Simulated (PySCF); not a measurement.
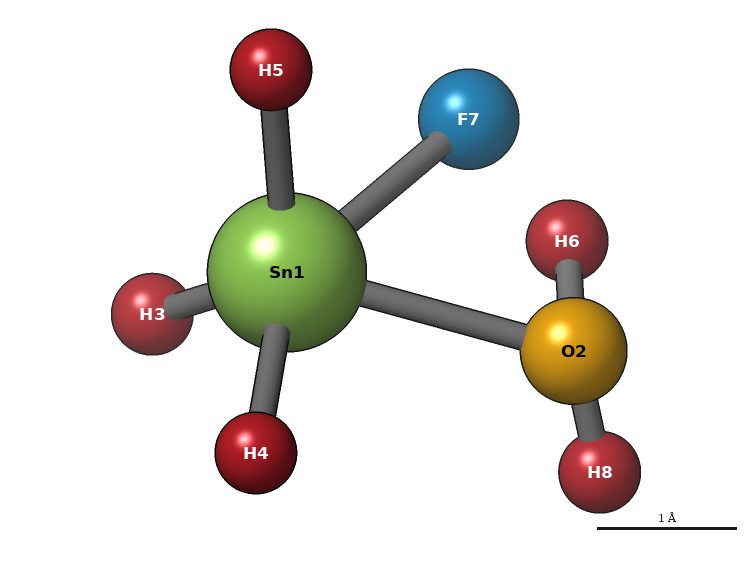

Orthographic view with a scale bar. The geometry was computed by a saddle-point search with PBE0-D4/def2-TZVP.

Write Cartesian coordinates in Å in the frame of the picture: x to the right, y up, z towards the viewer, origin at the mean of the atomic positions.

```xyz
8
FH5OSn
Sn  -0.80   0.10   0.33
O    1.28  -0.47   0.13
H   -1.77  -0.20  -1.03
H   -1.02  -1.20   1.43
H   -0.91   1.57   1.16
H    1.23   0.33  -0.65
F    0.52   1.21  -1.15
H    1.47  -1.34  -0.21
```

Timing: the run behind this (8 atoms in its input) needed 43 s of wall time on 4 threads of Arm Neoverse V2. The host was shared with other jobs, which can slow a run.
